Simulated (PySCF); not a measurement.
**C6H5CuN2 (Cu(py)(CN)): density, localisation and related maps**

```xyz
14

Cu    0.0307   -0.0080   -2.4142
N     0.0021    0.0009   -0.4862
C     0.8470    0.7793    0.2065
C     0.8596    0.8124    1.5951
C    -0.0373    0.0084    2.2938
C    -0.9142   -0.7995    1.5743
C    -0.8623   -0.7739    0.1865
H     1.5346    1.3947   -0.3786
H     1.5658    1.4621    2.1146
H    -0.0526    0.0112    3.3861
H    -1.6348   -1.4466    2.0772
H    -1.5328   -1.3927   -0.4146
C     0.0690   -0.0328   -4.2666
N     0.1058   -0.0594   -5.4307
```

Geometry: PBE0-D3(BJ)/def2-SVP.

These are results of CAM-B3LYP/def2-SVPD, SCF density, gas phase in PySCF 2.14.0, not measurements.

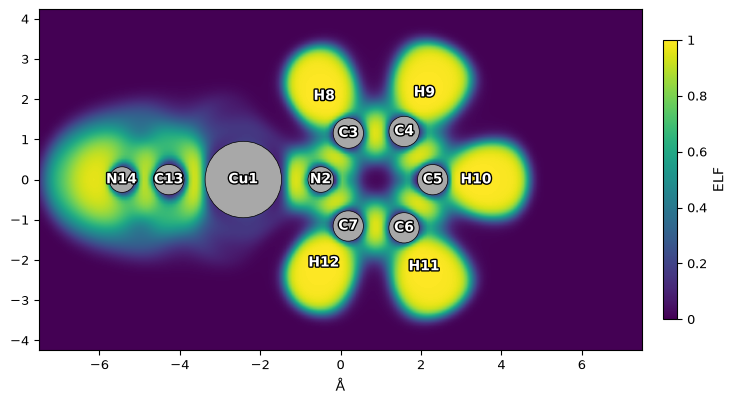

Figure 1. Electron localisation function on the molecular plane. Grey discs cover the atomic cores.

### What does the map show?

The section cuts through Cu, N, C and H sites. C–N (1.16 Å): the ELF peaks at about 0.90 between the atoms: a short, multiple covalent bond. C–C (1.39 Å): the ELF peaks at about 0.95 between the atoms: localised, covalent bonding. C–Cu (1.85 Å): the ELF peaks at about 0.95 in the valence shell of C, 0.6 Å from its nucleus, and is about 0.30 at the midpoint. Cu–N (1.93 Å): the ELF peaks at about 0.95 in the valence shell of N, 0.7 Å from its nucleus, and is about 0.20 at the midpoint. C–H (1.09 Å): the ELF climbs to about 1 towards the hydrogen, as it does in any bond to H; an ordinary covalent bond to hydrogen. The ELF also peaks beside N14, away from the bonds: lone-pair regions.

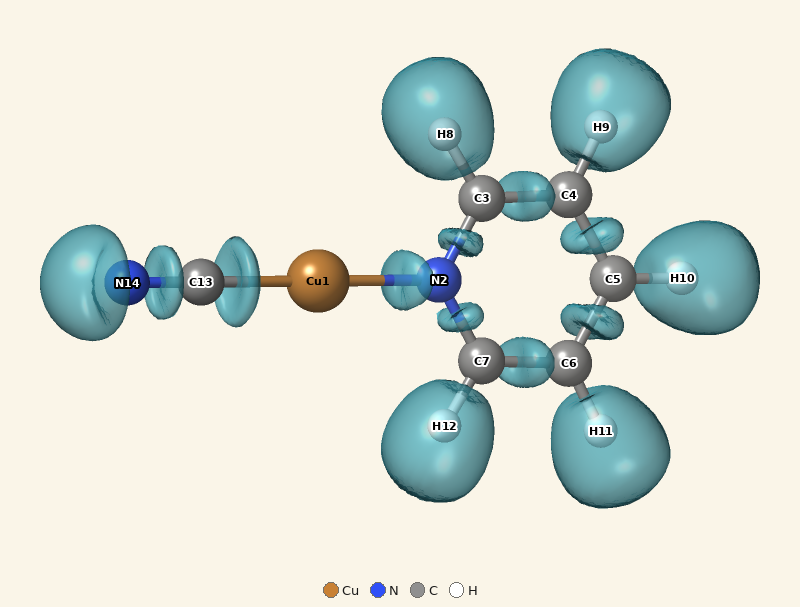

Figure 2. Isosurface of the ELF at 0.85 (cyan), seen at a tilt. Core shells and regions of very low density are left out.

### Where are the electrons localised?

The surface consists of four regions between bonded C–C atoms (shared pairs), three regions between bonded C–N atoms (shared pairs), five regions around hydrogen nuclei, one lobe of the valence shell of C pointing towards Cu (polar bonds), one lobe of the valence shell of N pointing towards Cu and one lobe on N, pointing away from the bonds (lone pairs).

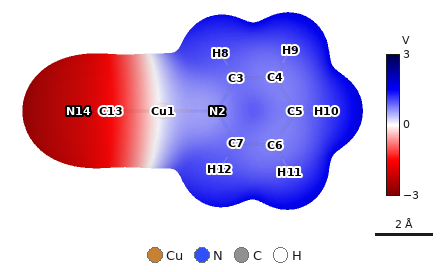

Figure 3. The molecular electrostatic potential painted on the density surface at 0.001 e/bohr³, seen across its widest extent; the colour scale runs from red (negative) to blue (positive).

### Describe the electrostatic potential map.

The most negative region (about −2.6 V) lies over N14, the most positive (about +1.7 V) over H10. N14 is a likely acceptor of a hydrogen bond.

Timing: the TDDFT CAM-B3LYP/def2-SVPD run behind this (14 atoms in its input) took 4.1 min on one thread of Intel Xeon at 2.5 GHz, with a peak memory of 1.3 GiB. The host was shared, so the time is rough.
